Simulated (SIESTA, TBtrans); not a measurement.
# Transport through 13 atomic layers of GaAs(001), As-terminated, between Pt(100) leads (relaxed at zero bias, lead layers held), part 3 of 3

Aim: how much does the transmission of 13 atomic layers of GaAs(001), As-terminated, between Pt(100) leads (relaxed at zero bias, lead layers held) hang on the level of theory, and what does each level cost? The current runs along the third cell vector; the first and last atoms are layers of the leads.

SIESTA 5.4.2 and TBtrans 5.4.2; PBE, numerical atomic orbitals (DZP), PseudoDojo norm-conserving files converted to PSML; other levels are named step by step (the session's first sound run).

So far, conductance (G₀): step 5 (T(E) at 0 V, case PBE, DZP, periodic) 0.0330. Also open channels of the lead: step 5 4.12.

## Step 6: Self-consistent junction, 0 V, case basis SZP

This step: PBE, numerical atomic orbitals (SZP), PseudoDojo norm-conserving files converted to PSML; periodic run of the junction (SIESTA 5.4.2).

Changed here: basis SZP. A smaller basis is cheaper as a rule and a larger one more complete; the conductance shows what that is worth. The electrode was run again at this level first.

File DEV.fdf:

```
SystemLabel DEV
NumberOfAtoms 39
NumberOfSpecies 3
%block ChemicalSpeciesLabel
  1 78 Pt
  2 33 As
  3 31 Ga
%endblock ChemicalSpeciesLabel
LatticeConstant 1.0 Ang
%block LatticeVectors
  3.970000 0.000000 0.000000
  0.000000 3.970000 0.000000
  0.000000 0.000000 44.886653
%endblock LatticeVectors
AtomicCoordinatesFormat Ang
%block AtomicCoordinatesAndAtomicSpecies
  0.000000 0.000000 0.992500 1
  1.985000 1.985000 0.992500 1
  1.985000 0.000000 2.977500 1
  0.000000 1.985000 2.977500 1
  0.000000 0.000000 4.962500 1
  1.985000 1.985000 4.962500 1
  1.985000 0.000000 6.947500 1
  0.000000 1.985000 6.947500 1
  0.000000 0.000000 8.939768 1
  1.985000 1.985000 8.890615 1
  1.985000 0.000000 10.833559 1
  0.000000 1.985000 11.007470 1
  -0.000000 -0.000000 12.553160 2
  1.985000 -0.000000 14.151730 3
  1.985000 1.985000 15.603436 2
  0.000000 1.985000 17.075446 3
  -0.000000 -0.000000 18.527397 2
  1.985000 -0.000000 19.989507 3
  1.985000 1.985000 21.450567 2
  -0.000000 1.985000 22.911775 3
  -0.000000 0.000000 24.373824 2
  1.985000 0.000000 25.825944 3
  1.985000 1.985000 27.297933 2
  0.000000 1.985000 28.750297 3
  0.000000 -0.000000 30.349736 2
  1.985000 0.000000 31.896224 1
  0.000000 1.985000 32.071157 1
  -0.000000 0.000000 33.966754 1
  1.985000 1.985000 34.019206 1
  1.985000 -0.000000 35.975390 1
  0.000000 1.985000 35.955211 1
  0.000000 0.000000 37.939153 1
  1.985000 1.985000 37.939153 1
  1.985000 0.000000 39.924153 1
  0.000000 1.985000 39.924153 1
  0.000000 0.000000 41.909153 1
  1.985000 1.985000 41.909153 1
  1.985000 0.000000 43.894153 1
  0.000000 1.985000 43.894153 1
%endblock AtomicCoordinatesAndAtomicSpecies
XC.Functional GGA
XC.Authors PBE
PAO.BasisSize SZP
PAO.EnergyShift 0.01 Ry
PAO.SplitNorm 0.15
Mesh.Cutoff 300 Ry
ElectronicTemperature 300 K
Spin non-polarized
MaxSCFIterations 200
SCF.MustConverge true
SCF.DM.Tolerance 0.0001
SCF.H.Tolerance 0.001 eV
SCF.Mixer.Method Pulay
SCF.Mixer.Weight 0.05
SCF.Mixer.History 10
WriteMullikenPop 1
%block kgrid.MonkhorstPack
  8 0 0 0.0
  0 8 0 0.0
  0 0 2 0.0
%endblock kgrid.MonkhorstPack
%block TS.Elecs
  Left
  Right
%endblock TS.Elecs
%block TS.Elec.Left
  HS ELEC.TSHS
  DM-init bulk
  chemical-potential Left
  semi-inf-direction -A3
  electrode-position 1
  bulk true
  Eta 0.0001 eV
  Out-of-core true
  tbt.Out-of-core false
%endblock TS.Elec.Left
%block TS.Elec.Right
  HS ELEC.TSHS
  DM-init bulk
  chemical-potential Right
  semi-inf-direction +A3
  electrode-position end -1
  bulk true
  Eta 0.0001 eV
  Out-of-core true
  tbt.Out-of-core false
%endblock TS.Elec.Right
%block TS.ChemPots
  Left
  Right
%endblock TS.ChemPots
%block TS.ChemPot.Left
  mu V/2
  contour.eq
    begin
      C-Left
      T-Left
    end
%endblock TS.ChemPot.Left
%block TS.Contour.C-Left
  part circle
  from -120.0 eV + V/2 to -10 kT + V/2
  points 40
  method g-legendre
%endblock TS.Contour.C-Left
%block TS.Contour.T-Left
  part tail
  from prev to inf
  points 10
  method g-fermi
%endblock TS.Contour.T-Left
%block TS.ChemPot.Right
  mu -V/2
  contour.eq
    begin
      C-Right
      T-Right
    end
%endblock TS.ChemPot.Right
%block TS.Contour.C-Right
  part circle
  from -120.0 eV - V/2 to -10 kT - V/2
  points 40
  method g-legendre
%endblock TS.Contour.C-Right
%block TS.Contour.T-Right
  part tail
  from prev to inf
  points 10
  method g-fermi
%endblock TS.Contour.T-Right
TS.Elecs.Neglect.Principal true
TS.Contours.Eq.Pole 2.5 eV
%block TS.Contours.nEq
  neq
%endblock TS.Contours.nEq
%block TS.Contour.nEq.neq
  part line
  from -|V|/2 - 5 kT to |V|/2 + 5 kT
  delta 0.02 eV
  method mid-rule
%endblock TS.Contour.nEq.neq
Diag.ParallelOverK true
SaveElectrostaticPotential true
DM.UseSaveDM true
SolutionMethod diagon
TS.HS.Save true
```

Launch:

```
> OMP_NUM_THREADS=1 mpirun -n 8 siesta DEV.fdf > szp.scf0.out
```

What it wrote:

```text
[...]
initatomlists: Number of atoms, orbitals, and projectors:     39   520  1066
siesta: k-grid: Number of k-points = 77
Attempting to read DM from file... Failed...
InitMesh: MESH = 48 x 48 x 480 = 1105920
[...]
iscf     Eharris(eV)        E_KS(eV)     FreeEng(eV)     dDmax    Ef(eV) dHmax(eV)
[...]
scf:   35  -125035.086319  -125035.086324  -125035.205378  0.000037 -2.758338  0.002976
   scf:   36  -125035.086314  -125035.086319  -125035.205378  0.000064 -2.758356  0.001736
   scf:   37  -125035.086323  -125035.086321  -125035.205379  0.000045 -2.758300  0.001446
   scf:   38  -125035.086320  -125035.086320  -125035.205379  0.000021 -2.758292  0.000771
[...]
SCF Convergence by DM+H criterion
max |DM_out - DM_in|         :     0.0000211760
max |H_out - H_in|      (eV) :     0.0007714924
SCF cycle converged after 38 iterations
siesta:         Total = -125035.086320
siesta:         Fermi =      -2.758292
Job completed
```

Elapsed: 9.1 min, on 8 MPI ranks of Arm Neoverse N1, shared host; peak memory 2.3 GiB.

Numbers from this step:

- free energy: -125035.2054 eV
- Fermi energy: -2.758 eV
- orbitals: 520
- lead step: -0.006411 eV

Counted from each run's Fermi level, the end layer's on-site energies lie 0.0064 eV from those of the bulk electrode, a small step on average. The largest force on an atom between the electrode layers is 0.31 eV/Å.

## Step 7: Transmission at zero bias, case basis SZP

This step: PBE, numerical atomic orbitals (SZP), PseudoDojo norm-conserving files converted to PSML; Hamiltonian of the periodic cell between leads' self-energies (TBtrans 5.4.2).

File TBT.fdf:

```
TS.Voltage 0 eV
TBT.HS DEV.TSHS
%block TBT.k
  14 0 0 0.0
  0 14 0 0.0
  0 0 1 0.0
%endblock TBT.k
%block TBT.Contour.line
  from -1.02 eV to 1.02 eV
  delta 0.04 eV
  method mid-rule
%endblock TBT.Contour.line
TBT.T.Bulk true
TBT.DOS.Gf true
TBT.T.Eig 0
TBT.Elecs.Eta 0.0001 eV
%include DEV.fdf
```

Launch:

```
> OMP_NUM_THREADS=1 mpirun -n 8 tbtrans TBT.fdf > szp.tbt0.out
```

What it wrote:

```text
[set-up: chosen lines alone; mixer, timer, moment and ruler lines and repeats of a warning are left out throughout]
                           *  WELCOME TO TBtrans  *
reinit: Reading from file TBT.fdf
reinit: System Label: DEV
tbt: Number of transport k-points = 100
tbt: Electronic temperature (reference)             =  300.0000 K
tbt: No applied bias
tbt:           >> Electrodes <<
tbt: >> Left
tbt:   Chemical shift                               =    0.000000 eV
tbt:   Electronic temperature                       =  300.000000 K
[...]
tbt:   Electronic temperature                       =  300.000000 K
tbt:   Electrode self-energy imaginary Eta          =  0.1000E-03 eV
ts:              >> TBtrans contour <<
 Left principal cell is perfect!
 Right principal cell is perfect!
Region (23): [A]-device
  [ 9 -- 31 ]
  [ 1 -- 8 ]
  [ 9 -- 14 ]
  [ 32 -- 39 ]
  [ 25 -- 31 ]
Region (4): [TRI] device region
tbt: [memory] sum of electrode and sparse: 10.116 MB
tbt: Estimated file size of DEV.TBT.nc: 10.184 MB
[...]
Currents (ensure entire Fermi function window):
Left -> Right, V [V] / I [A]:  0.00000     V /  0.00000     A
Left -> Right, V [V] / P [W]:  0.00000     V /  0.00000     W
```

Wall time 2.6 min (8 MPI ranks); peak memory 0.39 GiB.

This step gave:

| Quantity | Value |
| --- | --- |
| transmission at the Fermi level | 0.03293 |
| open channels of the lead | 4.175 |
| conductance | 0.03021 G₀ |
| conductance per area | 1.49e13 S/m² |

One spin. Transmission against energy, zero at the Fermi level:

| energy (eV) | transmission |
| --- | --- |
| -1.000 | 0.0560 |
| -0.880 | 0.0607 |
| -0.840 | 0.0731 |
| -0.760 | 0.0287 |
| -0.640 | 0.0197 |
| -0.520 | 0.0186 |
| -0.400 | 0.0183 |
| -0.280 | 0.0264 |
| -0.160 | 0.0219 |
| -0.080 | 0.0394 |
| -0.040 | 0.0270 |
| 0.000 | 0.0329 |
| 0.040 | 0.0274 |
| 0.160 | 0.0471 |
| 0.280 | 0.0353 |
| 0.400 | 0.0278 |
| 0.520 | 0.0418 |
| 0.640 | 0.0721 |
| 0.760 | 0.0855 |
| 0.880 | 0.115 |
| 1.000 | 0.156 |

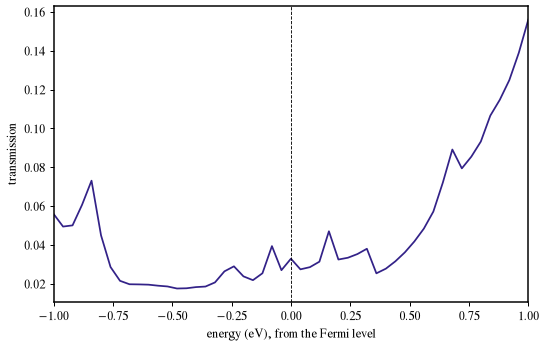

Transmission against energy.

The conductance is 0.0302 G0, 8.4 % under that of the case PBE, DZP, periodic. Per area that is a resistance of 0.0673 Ω µm².

## Step 8: Levels compared

This step: transmission of one junction over levels of basis, functional and code, with cost (SIESTA post-processed).

The levels are set side by side. They share one geometry, unless a row names other leads, so they differ by the settings that each row names.

Times from shared hosts. Ladder, by row:

| level | program | T at E_F, sum over listed spins | conductance (G0) | r.m.s. of T(E) from the first row | core-minutes, all zero-bias steps |
| --- | --- | --- | --- | --- | --- |
| PBE, DZP, periodic | TBtrans | 0.03645 | 0.03299 | 0 | 262.8 |
| basis SZP | TBtrans | 0.03293 | 0.03021 | 0.009098 | 94.88 |

1e-10 stands for smaller values and for energies where a level's lead has no channel. Transmission against energy, zero at the Fermi level:

| energy (eV) | PBE, DZP, periodic | basis SZP |
| --- | --- | --- |
| -1.000 | 0.0591 | 0.0560 |
| -0.840 | 0.0726 | 0.0731 |
| -0.800 | 0.0526 | 0.0450 |
| -0.600 | 0.0203 | 0.0196 |
| -0.400 | 0.0192 | 0.0183 |
| -0.200 | 0.0239 | 0.0238 |
| -0.080 | 0.0444 | 0.0394 |
| 0.000 | 0.0365 | 0.0329 |
| 0.160 | 0.0494 | 0.0471 |
| 0.200 | 0.0394 | 0.0325 |
| 0.400 | 0.0352 | 0.0278 |
| 0.600 | 0.0754 | 0.0572 |
| 0.800 | 0.107 | 0.0932 |
| 1.000 | 0.177 | 0.156 |

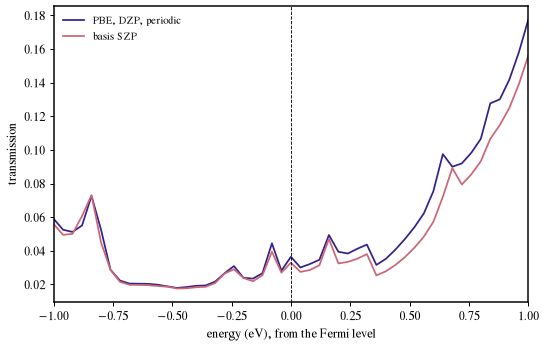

Transmission, plotted against energy.

## Step 9: Outcome

| Item | Value |
| --- | --- |
| conductance, PBE, DZP, periodic | 0.0330 G₀ |
| conductance, basis SZP | 0.0302 G₀ |
| largest force component left on a free atom in the relaxation shown, at its settings | 0.0558 eV/Å |

The conductance is 0.0330 G0 by PBE, DZP, periodic and spans 0.0302 (basis SZP) to 0.0330 G0 (PBE, DZP, periodic) over the 2 levels of the ladder counted here; side tests aren't counted. So the choice hardly matters here. In the case PBE, DZP, periodic the junction passes 0.80 % of what the lead's channels allow. Among rungs that give a conductance the cost spans 95 to 263 core-minutes on shared hosts, where costs within about 30 % count as alike and the number of cycles enters too; among the ladder's rungs the cheapest within 10 % of the conductance by PBE, DZP, periodic is basis SZP, a match at the Fermi level that need not hold over the whole curve. In the case PBE, DZP, periodic T(E) doesn't run one way near the Fermi level; it lies from 0.028 to 0.044 within 0.08 eV. The transverse mesh and the energy step were not refined, so the conductance is not shown to be converged. The barrier is strained to the lead's lattice, with one termination and registry; semilocal functionals give it too small a gap. Spin-orbit coupling is left out. Of the session's 8 records, 1 is not shown: repeated electrode runs and relaxations, cycles of the same form as earlier ones, some side tests of settings, or summaries that rest on unsound runs.

[Logs are printed without paths, hosts, clocks, repeated set-up lines and the standing remarks that a program may print on its own settings, such as how far it seeks lower states.]

[Hosts, paths, dates, database ids (printed as entryN), source tags and the programs' standing remarks are cut or masked in the printed files.]

[The hand estimate by Mott's formula is printed only where it lies within 25 % of the full integral.]
